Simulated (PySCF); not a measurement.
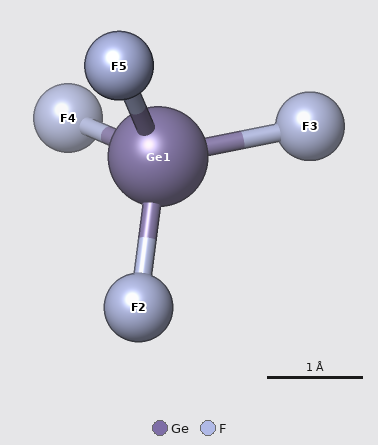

*The starting structure (ball-and-stick view, seen at a tilt; atoms are numbered from 1 in the order of the input). Sticks mark near contacts.*

Bond lengths as drawn: F–Ge 1.64 to 1.69 Å.

# Geometry relaxation of GeF4

System: GeF4, SMILES [F][Ge]([F])([F])[F].
Method: PBE0-D3(BJ)/def2-SVP geometry optimisation, gas phase (PySCF 2.14.0).

The input:
```
{"job": {"xc": "PBE0", "basis": "def2-SVP", "d3": "d3bj", "grid": 2, "kind": "geom", "shake": 0.01}, "charge": 0, "multiplicity": 1}
Ge     0.020681    -0.025559     0.004022
F      1.339046    -0.990934    -0.137232
F      0.452372     1.600549    -0.092076
F     -1.030155    -0.331121    -1.250938
F     -0.756995    -0.289761     1.455519
```

The first line tells a small driver script what to run in PySCF; the rest is the geometry in Å.

Launched with:
```bash
OMP_NUM_THREADS=1 python <driver script> task.json out
```

The program's output:
```
step   0  E = -2475.29355243  max force = 0.037686
step   1  E = -2475.29330614  max force = 0.026351
step   2  E = -2475.29755911  max force = 0.007970
step   3  E = -2475.29777193  max force = 0.001018
step   4  E = -2475.29777858  max force = 0.000267
optimisation converged
```

Trajectory as extended XYZ (Å, eV, eV/Å), 5 frames, from step=0 to step=4:
```
5
Properties=species:S:1:pos:R:3:forces:R:3 step=0 energy=-67356.16837
Ge    0.0207   -0.0256    0.0040   -0.8311   1.4402   0.0455
F     1.3391   -0.9909   -0.1372    1.9379  -1.3798  -0.1414
F     0.4524    1.6005   -0.0921    0.2604   0.5239   0.0380
F    -1.0302   -0.3311   -1.2509   -0.8689  -0.3401  -1.0194
F    -0.7570   -0.2898    1.4555   -0.4983  -0.2442   1.0773
5
Properties=species:S:1:pos:R:3:forces:R:3 step=1 energy=-67356.16167
Ge   -0.0711    0.0060    0.0304    0.2018  -0.6162  -0.0092
F     1.3424   -1.0203   -0.1038   -1.3550   0.9616   0.0991
F     0.4328    1.6541   -0.0321   -0.3259  -0.8878   0.0083
F    -1.1703   -0.3451   -1.2747    0.9004   0.3102   1.0686
F    -0.8538   -0.2990    1.5525    0.5788   0.2322  -1.1668
5
Properties=species:S:1:pos:R:3:forces:R:3 step=2 energy=-67356.27739
Ge   -0.0674    0.0027    0.0330    0.1741  -0.3570  -0.0218
F     1.3143   -1.0003   -0.1083   -0.4099   0.2933   0.0316
F     0.4159    1.6299   -0.0328   -0.0435  -0.0492  -0.0051
F    -1.1463   -0.3374   -1.2436    0.1715   0.0691   0.2010
F    -0.8363   -0.2994    1.5239    0.1077   0.0439  -0.2057
5
Properties=species:S:1:pos:R:3:forces:R:3 step=3 energy=-67356.28319
Ge   -0.0651   -0.0006    0.0338    0.0471  -0.0262   0.0000
F     1.3056   -0.9915   -0.1128    0.0146  -0.0067  -0.0043
F     0.4077    1.6274   -0.0325   -0.0007   0.0454  -0.0010
F    -1.1404   -0.3358   -1.2347   -0.0418  -0.0037  -0.0470
F    -0.8278   -0.3039    1.5185   -0.0192  -0.0089   0.0523
5
Properties=species:S:1:pos:R:3:forces:R:3 step=4 energy=-67356.28337
Ge   -0.0646   -0.0012    0.0338    0.0137  -0.0097  -0.0001
F     1.3078   -0.9901   -0.1158   -0.0009   0.0032  -0.0035
F     0.4044    1.6289   -0.0316   -0.0070   0.0076   0.0006
F    -1.1425   -0.3356   -1.2349   -0.0080   0.0024  -0.0062
F    -0.8251   -0.3065    1.5207    0.0022  -0.0035   0.0092
```

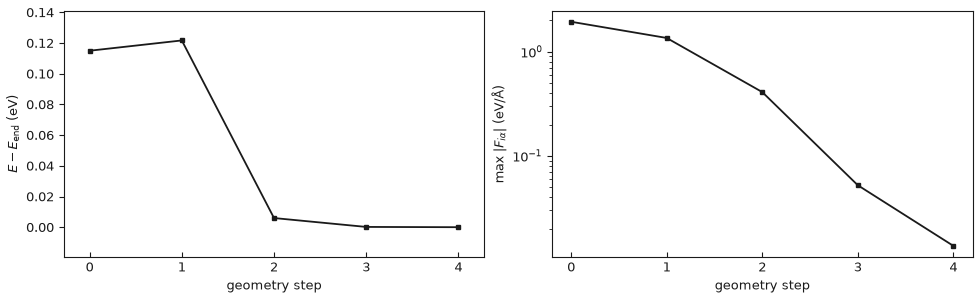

*Progress of the relaxation, step by step (steps are counted from 0).*

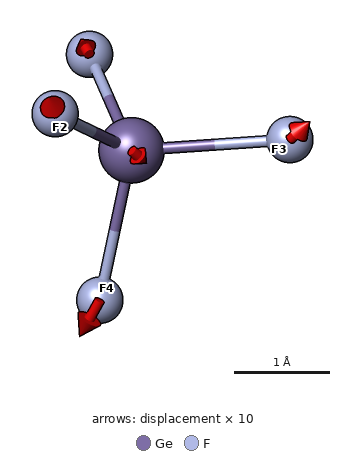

*The starting structure with the displacements as red arrows, magnified 10 times (ball-and-stick view, seen at a tilt). The two geometries are laid on each other by the best rigid fit.*

Over 4 geometry steps the energy falls by 0.115 eV. Largest force component: 1.9 eV/Å at the start, 0.014 eV/Å at the end. The atom that moves furthest after the best rigid fit is F4 (0.049 Å). By element the largest moves are F 0.049 Å, Ge 0.026 Å. Distances before and after: Ge1–F2 1.640 → 1.698 Å, Ge1–F4 1.665 → 1.698 Å, Ge1–F3 1.685 → 1.698 Å. Among the angles that change: F3–Ge1–F4 107.2° → 109.6°. (Atoms are counted from 1 in the order of the input.)

Results in brief:

- outcome: converged
- total energy: −2475.297779 hartree
- dipole moment: 0.01 D
- point group: Td
- hardware: 1 CPU thread, shared host
- wall time: 29 s
- peak memory: 0.43 GiB

Hardware: one thread of Arm Neoverse N1. The machine was shared with other jobs.
